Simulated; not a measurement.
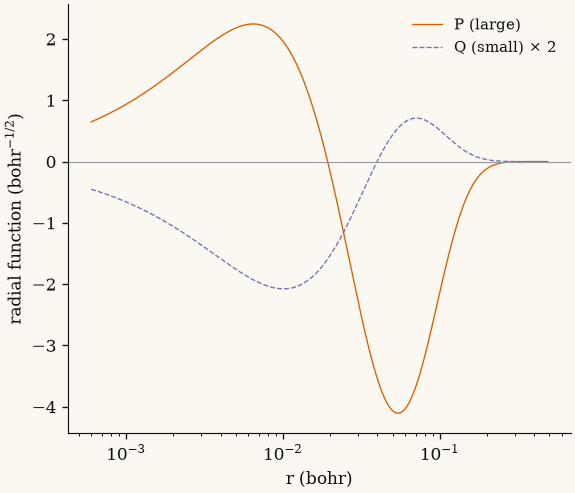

System: the Po⁷⁹⁺ ion, configuration [He] 2s2 2p1 (2p1/2: 1). All numbers are computed, not measured: Dirac Kohn-Sham, BLYP, spin-unpolarised, spherical densities, point nucleus (the in-house radial solver).

The plot shows the large and small radial components of the 2s1/2 spinor.

Read the plot.

Answer. The spinor has κ = −1: the large component has l = 0 and 1 radial node (r = 0.0192 bohr), the small one has l = 1. The small component carries 2.6 % of the norm; ⟨r⟩ = 0.0624 bohr and the eigenvalue is −25.52 keV.

Timing: the run behind this took 0.03 s on one thread (processor not recorded).
